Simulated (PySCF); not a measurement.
# C4H6BN: core binding energies at several levels of theory, part 2 of 4

PySCF 2.14.0. Atoms count from 0. The steps go on from the part before.

## 4. X-ray photoelectron lines: PBE0, X2C

The job: settings as JSON, then the geometry in Å.

```
{"job": {"kind": "xps", "xc": "PBE0"}, "charge": 0, "multiplicity": 1}
C      1.792051     1.576401    -0.673972
C      1.489285     0.401611    -0.589007
C      1.190194    -0.988191    -0.509436
C     -0.005620    -1.531169    -0.187467
B     -1.338038    -0.793622     0.195282
N     -1.495865     0.582625     0.080730
H      2.065473     2.612829    -0.747790
H      2.041799    -1.642356    -0.738710
H     -0.022489    -2.627347    -0.182740
H     -2.276584    -1.440569     0.608808
H     -2.353303     1.052209     0.337319
H     -0.759646     1.198219    -0.245653
```

With the program's defaults for keys left out, this is: delta-SCF UKS PBE0, pcX-2 on the ionised atom, pcseg-1 elsewhere, spin-free X2C.

Output:

```text
ground state, core basis on atom 0 (C), 145 functions
  cycle   1  E = -235.32524880  |g| = 4.17e-01
  cycle   2  E = -235.31793612  |g| = 4.60e-01
  cycle   3  E = -235.36776586  |g| = 1.03e-01
  cycle   4  E = -235.37042321  |g| = 2.88e-02
  cycle   5  E = -235.37062255  |g| = 1.25e-02
  cycle   6  E = -235.37066071  |g| = 2.90e-03
  cycle   7  E = -235.37066282  |g| = 1.18e-03
  cycle   8  E = -235.37066372  |g| = 3.54e-04
  E(ground) = -235.37078681 Eh
hole in C 1s of atom 0
  cycle   1  E = -224.13616731  |g| = 1.51e+00
  cycle   2  E = -222.93369365  |g| = 2.01e+00
  cycle   3  E = -224.56008239  |g| = 5.11e-01
  cycle   4  E = -224.66343797  |g| = 2.91e-01
  cycle   5  E = -224.71080025  |g| = 1.04e-01
  cycle   6  E = -224.71553068  |g| = 3.37e-02
  cycle   7  E = -224.71619177  |g| = 9.22e-03
  cycle   8  E = -224.71629149  |g| = 6.16e-03
  cycle   9  E = -224.71634096  |g| = 3.46e-03
  cycle  10  E = -224.71638860  |g| = 2.26e-03
  cycle  11  E = -224.71639694  |g| = 8.91e-04
  cycle  12  E = -224.71639804  |g| = 3.05e-04
  E(ion) = -224.71651254 Eh   <S^2> = 0.8000   hole on atom = 1.000   binding energy = 289.918 eV
ground state, core basis on atom 1 (C), 145 functions
  cycle   1  E = -235.37182094  |g| = 6.17e-02
  cycle   2  E = -235.37136775  |g| = 4.79e-02
  cycle   3  E = -235.37141275  |g| = 4.57e-02
  cycle   4  E = -235.37194295  |g| = 2.35e-03
  cycle   5  E = -235.37194334  |g| = 3.90e-04
  E(ground) = -235.37202373 Eh
hole in C 1s of atom 1
  cycle   1  E = -224.13045560  |g| = 1.52e+00
  cycle   2  E = -223.33272423  |g| = 1.88e+00
  cycle   3  E = -224.52962105  |g| = 6.12e-01
  cycle   4  E = -224.65023296  |g| = 2.80e-01
  cycle   5  E = -224.68821267  |g| = 8.62e-02
  cycle   6  E = -224.69243939  |g| = 2.97e-02
  cycle   7  E = -224.69298487  |g| = 1.12e-02
  cycle   8  E = -224.69314931  |g| = 5.70e-03
  cycle   9  E = -224.69329417  |g| = 3.76e-03
  cycle  10  E = -224.69337974  |g| = 2.48e-03
  cycle  11  E = -224.69339082  |g| = 9.81e-04
  cycle  12  E = -224.69339430  |g| = 5.35e-04
  cycle  13  E = -224.69339627  |g| = 3.33e-04
  E(ion) = -224.69349141 Eh   <S^2> = 0.8152   hole on atom = 1.000   binding energy = 290.578 eV
ground state, core basis on atom 2 (C), 145 functions
  cycle   1  E = -235.36877221  |g| = 5.95e-02
  cycle   2  E = -235.36872938  |g| = 2.18e-02
  cycle   3  E = -235.36871604  |g| = 2.27e-02
  cycle   4  E = -235.36883887  |g| = 4.18e-03
  cycle   5  E = -235.36884394  |g| = 3.18e-04
  E(ground) = -235.36904313 Eh
hole in C 1s of atom 2
  cycle   1  E = -224.11407478  |g| = 1.52e+00
  cycle   2  E = -223.16512889  |g| = 1.94e+00
  cycle   3  E = -224.49984943  |g| = 6.04e-01
  cycle   4  E = -224.60402442  |g| = 3.98e-01
  cycle   5  E = -224.68166188  |g| = 9.86e-02
  cycle   6  E = -224.68593870  |g| = 3.66e-02
  cycle   7  E = -224.68658296  |g| = 1.03e-02
  cycle   8  E = -224.68667116  |g| = 5.04e-03
  cycle   9  E = -224.68672064  |g| = 3.38e-03
  cycle  10  E = -224.68675670  |g| = 1.81e-03
  cycle  11  E = -224.68678019  |g| = 8.40e-04
  cycle  12  E = -224.68678210  |g| = 3.20e-04
  E(ion) = -224.68694642 Eh   <S^2> = 0.7917   hole on atom = 1.000   binding energy = 290.675 eV
ground state, core basis on atom 3 (C), 145 functions
  cycle   1  E = -235.36728329  |g| = 6.03e-02
  cycle   2  E = -235.36704961  |g| = 3.56e-02
  cycle   3  E = -235.36705678  |g| = 3.51e-02
  cycle   4  E = -235.36738661  |g| = 2.92e-03
  cycle   5  E = -235.36738878  |g| = 5.38e-04
  cycle   6  E = -235.36738917  |g| = 1.30e-04
  E(ground) = -235.36764928 Eh
hole in C 1s of atom 3
  cycle   1  E = -224.14940645  |g| = 1.52e+00
  cycle   2  E = -223.23488850  |g| = 1.90e+00
  cycle   3  E = -224.57842789  |g| = 5.17e-01
  cycle   4  E = -224.63673242  |g| = 4.02e-01
  cycle   5  E = -224.72281426  |g| = 1.29e-01
  cycle   6  E = -224.73098616  |g| = 2.47e-02
  cycle   7  E = -224.73132138  |g| = 9.90e-03
  cycle   8  E = -224.73139197  |g| = 4.41e-03
  cycle   9  E = -224.73143210  |g| = 2.35e-03
  cycle  10  E = -224.73146530  |g| = 1.05e-03
  cycle  11  E = -224.73146932  |g| = 4.38e-04
  E(ion) = -224.73167506 Eh   <S^2> = 0.7909   hole on atom = 1.000   binding energy = 289.420 eV
ground state, core basis on atom 4 (B), 145 functions
  cycle   1  E = -235.36181570  |g| = 4.64e-02
  cycle   2  E = -235.36179248  |g| = 1.78e-02
  cycle   3  E = -235.36177128  |g| = 1.93e-02
  cycle   4  E = -235.36187229  |g| = 3.94e-03
  cycle   5  E = -235.36187577  |g| = 6.33e-04
  cycle   6  E = -235.36187538  |g| = 1.93e-04
  E(ground) = -235.36197090 Eh
hole in B 1s of atom 4
  cycle   1  E = -227.78314262  |g| = 1.18e+00
  cycle   2  E = -226.58868982  |g| = 1.66e+00
  cycle   3  E = -228.02485228  |g| = 4.98e-01
  cycle   4  E = -228.16000654  |g| = 2.77e-01
  cycle   5  E = -228.19562164  |g| = 9.67e-02
  cycle   6  E = -228.19934883  |g| = 4.78e-02
  cycle   7  E = -228.20045542  |g| = 1.65e-02
  cycle   8  E = -228.20061045  |g| = 4.18e-03
  cycle   9  E = -228.20063781  |g| = 2.98e-03
  cycle  10  E = -228.20065156  |g| = 1.85e-03
  cycle  11  E = -228.20066160  |g| = 8.76e-04
  cycle  12  E = -228.20066351  |g| = 4.00e-04
  E(ion) = -228.20073128 Eh   <S^2> = 0.7806   hole on atom = 1.000   binding energy = 194.867 eV
ground state, core basis on atom 5 (N), 145 functions
  cycle   1  E = -235.37808887  |g| = 7.24e-02
  cycle   2  E = -235.37804924  |g| = 1.97e-02
  cycle   3  E = -235.37799486  |g| = 2.57e-02
  cycle   4  E = -235.37813090  |g| = 7.89e-04
  cycle   5  E = -235.37813108  |g| = 1.91e-04
  E(ground) = -235.37817756 Eh
hole in N 1s of atom 5
  cycle   1  E = -219.81919997  |g| = 1.87e+00
  cycle   2  E = -219.44774549  |g| = 1.87e+00
  cycle   3  E = -220.47609362  |g| = 3.01e-01
  cycle   4  E = -220.49395323  |g| = 1.90e-01
  cycle   5  E = -220.51535450  |g| = 5.14e-02
  cycle   6  E = -220.51656563  |g| = 2.10e-02
  cycle   7  E = -220.51677367  |g| = 8.37e-03
  cycle   8  E = -220.51680929  |g| = 1.71e-03
  cycle   9  E = -220.51681181  |g| = 6.12e-04
  cycle  10  E = -220.51681203  |g| = 3.53e-04
  E(ion) = -220.51691524 Eh   <S^2> = 0.7601   hole on atom = 1.000   binding energy = 404.396 eV
```

Wall time 31 s (1 thread of Intel Xeon 6975P-C, shared host); peak memory 0.56 GiB.

The holes in one table. −ε is the ground-state orbital energy:

| hole | stands for | environment | ΔSCF (eV) | −ε (eV) | ⟨S²⟩ |
| --- | --- | --- | --- | --- | --- |
| C1s on C0 | C0 | terminal alkyne carbon | 289.92 | 278.7 | 0.800 |
| C1s on C1 | C1 | alkyne carbon | 290.58 | 278.9 | 0.815 |
| C1s on C2 | C2 | alkene CH | 290.67 | 279.3 | 0.792 |
| C1s on C3 | C3 | alkene CH | 289.42 | 278.3 | 0.791 |
| B1s on B4 | B4 | boron bonded to C, N, H | 194.87 | 184.1 | 0.781 |
| N1s on N5 | N5 | nitrogen bonded to B, 2 H | 404.40 | 391.5 | 0.760 |

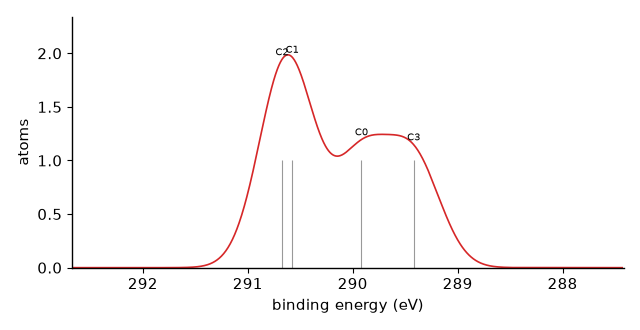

The C1s photoelectron lines, weighted by the number of atoms. Lines are broadened to a width of 0.60 eV (Gaussian).

## 5. Core holes by ΔSCF: PBE, X2C

Same as in step 4 but for these lines:

```diff
@@ -1,2 +1,2 @@
-{"job": {"kind": "xps", "xc": "PBE0"}, "charge": 0, "multiplicity": 1}
+{"job": {"kind": "xps", "xc": "PBE"}, "charge": 0, "multiplicity": 1}
 C      1.792051     1.576401    -0.673972
```

Level: delta-SCF UKS PBE, pcX-2 on the ionised atom, pcseg-1 elsewhere, spin-free X2C.

Output:

```text
ground state, core basis on atom 0 (C), 145 functions
  cycle   1  E = -235.26913347  |g| = 5.57e-01
  cycle   2  E = -235.16888009  |g| = 8.26e-01
  cycle   3  E = -235.33339630  |g| = 2.58e-01
  cycle   4  E = -235.35188706  |g| = 6.44e-02
  cycle   5  E = -235.35246495  |g| = 4.92e-02
  cycle   6  E = -235.35311327  |g| = 1.16e-02
  cycle   7  E = -235.35313974  |g| = 6.52e-03
  cycle   8  E = -235.35315052  |g| = 9.52e-04
  cycle   9  E = -235.35315045  |g| = 2.33e-04
  E(ground) = -235.35330314 Eh
hole in C 1s of atom 0
  cycle   1  E = -224.13336784  |g| = 1.52e+00
  cycle   2  E = -220.31204321  |g| = 2.70e+00
  cycle   3  E = -224.13014661  |g| = 9.11e-01
  cycle   4  E = -224.45865336  |g| = 7.05e-01
  cycle   5  E = -224.67068311  |g| = 2.97e-01
  cycle   6  E = -224.71120958  |g| = 7.88e-02
  cycle   7  E = -224.71428306  |g| = 2.68e-02
  cycle   8  E = -224.71456526  |g| = 1.56e-02
  cycle   9  E = -224.71469125  |g| = 3.64e-03
  cycle  10  E = -224.71469862  |g| = 1.22e-03
  cycle  11  E = -224.71470051  |g| = 1.07e-03
  cycle  12  E = -224.71470134  |g| = 6.85e-04
  cycle  13  E = -224.71470128  |g| = 8.63e-05
  E(ion) = -224.71483807 Eh   <S^2> = 0.7800   hole on atom = 1.000   binding energy = 289.487 eV
ground state, core basis on atom 1 (C), 145 functions
  cycle   1  E = -235.35404089  |g| = 7.73e-02
  cycle   2  E = -235.35227836  |g| = 8.74e-02
  cycle   3  E = -235.35228583  |g| = 8.62e-02
  cycle   4  E = -235.35418408  |g| = 1.32e-02
  cycle   5  E = -235.35423774  |g| = 3.88e-03
  cycle   6  E = -235.35424091  |g| = 4.48e-04
  E(ground) = -235.35433274 Eh
hole in C 1s of atom 1
  cycle   1  E = -224.12783753  |g| = 1.53e+00
  cycle   2  E = -217.97816008  |g| = 3.06e+00
  cycle   3  E = -223.40164446  |g| = 1.28e+00
  cycle   4  E = -224.53264233  |g| = 5.86e-01
  cycle   5  E = -224.60415746  |g| = 4.23e-01
  cycle   6  E = -224.64792255  |g| = 2.66e-01
  cycle   7  E = -224.69176229  |g| = 4.24e-02
  cycle   8  E = -224.69243896  |g| = 2.48e-02
  cycle   9  E = -224.69278988  |g| = 8.43e-03
  cycle  10  E = -224.69282649  |g| = 3.55e-03
  cycle  11  E = -224.69283658  |g| = 1.59e-03
  cycle  12  E = -224.69283925  |g| = 1.06e-03
  cycle  13  E = -224.69284040  |g| = 2.56e-04
  E(ion) = -224.69295184 Eh   <S^2> = 0.7811   hole on atom = 1.000   binding energy = 290.111 eV
ground state, core basis on atom 2 (C), 145 functions
  cycle   1  E = -235.35098256  |g| = 7.39e-02
  cycle   2  E = -235.35062456  |g| = 4.08e-02
  cycle   3  E = -235.34990610  |g| = 6.37e-02
  cycle   4  E = -235.35102023  |g| = 1.39e-02
  cycle   5  E = -235.35107594  |g| = 2.93e-03
  cycle   6  E = -235.35107936  |g| = 4.84e-04
  E(ground) = -235.35132909 Eh
hole in C 1s of atom 2
  cycle   1  E = -224.11233617  |g| = 1.53e+00
  cycle   2  E = -221.68481906  |g| = 2.53e+00
  cycle   3  E = -224.12164759  |g| = 1.02e+00
  cycle   4  E = -224.44812772  |g| = 6.36e-01
  cycle   5  E = -224.60783608  |g| = 3.69e-01
  cycle   6  E = -224.67733318  |g| = 1.28e-01
  cycle   7  E = -224.68310402  |g| = 6.74e-02
  cycle   8  E = -224.68552309  |g| = 1.79e-02
  cycle   9  E = -224.68569890  |g| = 5.02e-03
  cycle  10  E = -224.68571458  |g| = 9.52e-04
  cycle  11  E = -224.68571738  |g| = 5.22e-04
  cycle  12  E = -224.68571787  |g| = 2.02e-04
  E(ion) = -224.68592099 Eh   <S^2> = 0.7728   hole on atom = 1.000   binding energy = 290.221 eV
ground state, core basis on atom 3 (C), 145 functions
  cycle   1  E = -235.34965882  |g| = 7.53e-02
  cycle   2  E = -235.34845698  |g| = 6.87e-02
  cycle   3  E = -235.34817519  |g| = 7.43e-02
  cycle   4  E = -235.34981883  |g| = 5.58e-03
  cycle   5  E = -235.34982716  |g| = 2.27e-03
  cycle   6  E = -235.34982718  |g| = 3.58e-04
  E(ground) = -235.35015644 Eh
hole in C 1s of atom 3
  cycle   1  E = -224.14671658  |g| = 1.53e+00
  cycle   2  E = -222.24336538  |g| = 2.39e+00
  cycle   3  E = -224.37053521  |g| = 7.81e-01
  cycle   4  E = -224.42650291  |g| = 7.04e-01
  cycle   5  E = -224.69076627  |g| = 2.67e-01
  cycle   6  E = -224.72607696  |g| = 6.91e-02
  cycle   7  E = -224.72818952  |g| = 3.65e-02
  cycle   8  E = -224.72883005  |g| = 8.37e-03
  cycle   9  E = -224.72887285  |g| = 2.76e-03
  cycle  10  E = -224.72887726  |g| = 1.38e-03
  cycle  11  E = -224.72887884  |g| = 5.03e-04
  cycle  12  E = -224.72887955  |g| = 2.45e-04
  E(ion) = -224.72913232 Eh   <S^2> = 0.7753   hole on atom = 1.000   binding energy = 289.013 eV
ground state, core basis on atom 4 (B), 145 functions
  cycle   1  E = -235.34498819  |g| = 5.67e-02
  cycle   2  E = -235.34484347  |g| = 2.68e-02
  cycle   3  E = -235.34438473  |g| = 4.68e-02
  cycle   4  E = -235.34501741  |g| = 9.32e-03
  cycle   5  E = -235.34504289  |g| = 2.56e-03
  cycle   6  E = -235.34504450  |g| = 6.60e-04
  cycle   7  E = -235.34504459  |g| = 1.99e-04
  E(ground) = -235.34516353 Eh
hole in B 1s of atom 4
  cycle   1  E = -227.77949130  |g| = 1.18e+00
  cycle   2  E = -225.41767607  |g| = 2.08e+00
  cycle   3  E = -227.73061531  |g| = 7.97e-01
  cycle   4  E = -228.06532121  |g| = 4.99e-01
  cycle   5  E = -228.17291913  |g| = 2.36e-01
  cycle   6  E = -228.18450590  |g| = 1.86e-01
  cycle   7  E = -228.20197657  |g| = 4.01e-02
  cycle   8  E = -228.20273451  |g| = 1.60e-02
  cycle   9  E = -228.20285931  |g| = 5.51e-03
  cycle  10  E = -228.20287630  |g| = 1.72e-03
  cycle  11  E = -228.20287823  |g| = 8.49e-04
  cycle  12  E = -228.20287821  |g| = 4.03e-04
  E(ion) = -228.20296315 Eh   <S^2> = 0.7759   hole on atom = 1.000   binding energy = 194.349 eV
ground state, core basis on atom 5 (N), 145 functions
  cycle   1  E = -235.36078986  |g| = 9.13e-02
  cycle   2  E = -235.36046134  |g| = 4.25e-02
  cycle   3  E = -235.35973977  |g| = 6.90e-02
  cycle   4  E = -235.36084771  |g| = 1.09e-02
  cycle   5  E = -235.36087987  |g| = 2.81e-03
  cycle   6  E = -235.36088271  |g| = 6.73e-04
  cycle   7  E = -235.36088076  |g| = 3.86e-04
  E(ground) = -235.36093450 Eh
hole in N 1s of atom 5
  cycle   1  E = -219.81148964  |g| = 1.88e+00
  cycle   2  E = -218.04408432  |g| = 2.57e+00
  cycle   3  E = -220.27094338  |g| = 5.90e-01
  cycle   4  E = -220.12201141  |g| = 7.12e-01
  cycle   5  E = -220.47969401  |g| = 2.28e-01
  cycle   6  E = -220.49260295  |g| = 1.85e-01
  cycle   7  E = -220.50924555  |g| = 5.97e-02
  cycle   8  E = -220.51108577  |g| = 1.37e-02
  cycle   9  E = -220.51118689  |g| = 2.27e-03
  cycle  10  E = -220.51118966  |g| = 6.72e-04
  cycle  11  E = -220.51118982  |g| = 3.58e-04
  E(ion) = -220.51131392 Eh   <S^2> = 0.7582   hole on atom = 1.000   binding energy = 404.079 eV
```

It took 18 s on 1 thread of Intel Xeon 6975P-C, shared host; peak memory 0.56 GiB.

The holes in one table. −ε is the ground-state orbital energy:

| hole | stands for | environment | ΔSCF (eV) | −ε (eV) | ⟨S²⟩ |
| --- | --- | --- | --- | --- | --- |
| C1s on C0 | C0 | terminal alkyne carbon | 289.49 | 269.4 | 0.780 |
| C1s on C1 | C1 | alkyne carbon | 290.11 | 269.6 | 0.781 |
| C1s on C2 | C2 | alkene CH | 290.22 | 269.9 | 0.773 |
| C1s on C3 | C3 | alkene CH | 289.01 | 269.0 | 0.775 |
| B1s on B4 | B4 | boron bonded to C, N, H | 194.35 | 176.5 | 0.776 |
| N1s on N5 | N5 | nitrogen bonded to B, 2 H | 404.08 | 380.7 | 0.758 |

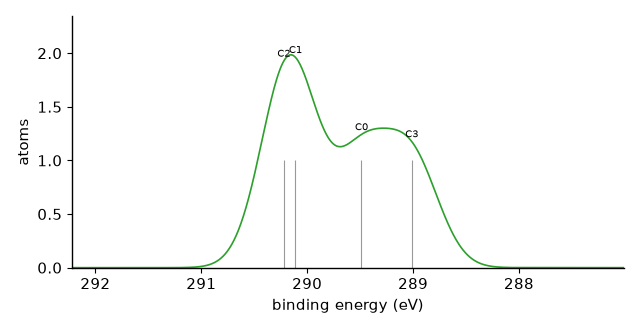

The C1s photoelectron lines, weighted by the number of atoms. Lines are broadened to a width of 0.60 eV (Gaussian).

(Part 2 of 4 ends here.)
